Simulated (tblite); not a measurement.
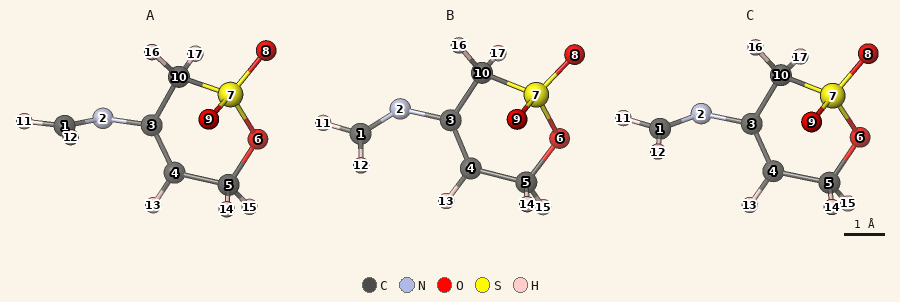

3 geometries from one relaxation of C₅H₇NO₃S, in shuffled order. Style: ball-and-stick. Shown at a tilt.

Theory: GFN2-xTB geometry optimisation, gas phase in tblite 0.8.0. 

Put them in the order of the run, from the start to the converged end.

A, C, B. They are steps 0, 41, 110, at +32.2 kJ/mol, +3.26 kJ/mol relative to the last. The energy falls by 32.2 kJ/mol in 110 geometry steps. The largest move after the best rigid fit is that of H12, 0.90 Å. By element the largest moves are H 0.90 Å, N 0.39 Å, C 0.27 Å, O 0.25 Å, S 0.17 Å. Near-neighbour distances that change, for instance: C1–N2 1.294 → 1.255 Å, N2–C3 1.357 → 1.386 Å, S7–O8 1.451 → 1.422 Å, O6–S7 1.632 → 1.604 Å. Bond angles that change, for instance: C1–N2–C3 116.0° → 123.9°, C5–O6–S7 117.3° → 112.3°, C3–C10–S7 110.6° → 107.2°. Groups turn about N2–C3 by about 40°.

The GFN2-xTB geometry optimisation behind this (17 atoms in its input) needed 0.95 s of wall time on one thread of Intel Xeon Platinum 8375C, with a peak memory of 0.18 GiB. The host was shared with other jobs, which can slow a run.
